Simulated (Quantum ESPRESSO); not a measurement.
# Band structure of CdI₂

A single layer of CdI₂ with a hexagonal cell, 3.4 Å from its lowest to its highest nuclei, a = 4.335 Å in the plane. The plot shows bands computed with PBE in Quantum ESPRESSO (a plane-wave cutoff of 1279 eV). Dots are the computed points. Zero is the top of the valence band.

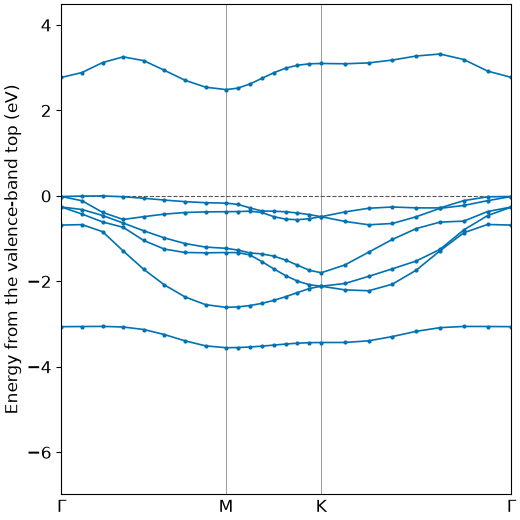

On the lines shown, the highest filled state is between Γ and M (about 25 % of the way from Γ), the lowest empty one at M. The gap between them is 2.49 eV and indirect; the smallest vertical gap is 2.66 eV, at M. The top valence bands (5 of them) reach down to −2.6 eV. A gap of 0.4 eV parts them from the next set. PBE as a rule gives too small a gap, so the measured one is probably larger. Spin–orbit coupling is left out.

Measured cost of this study's runs, whether or not they are used above (Quantum ESPRESSO's pw.x, PBE, CdI2, 3 atoms, cutoff 94 Ry), all on 4 MPI ranks of Arm Neoverse V2, shared host:

| run | k-mesh | wall time |
| --- | --- | --- |
| SCF | 9×9×1 | 65 s |
| bands at fixed density | – | 32 s |

Each time is that of one step. Some steps read the files of earlier runs, which need not all be listed here.

[This study's Quantum ESPRESSO runs used version 7.5.]
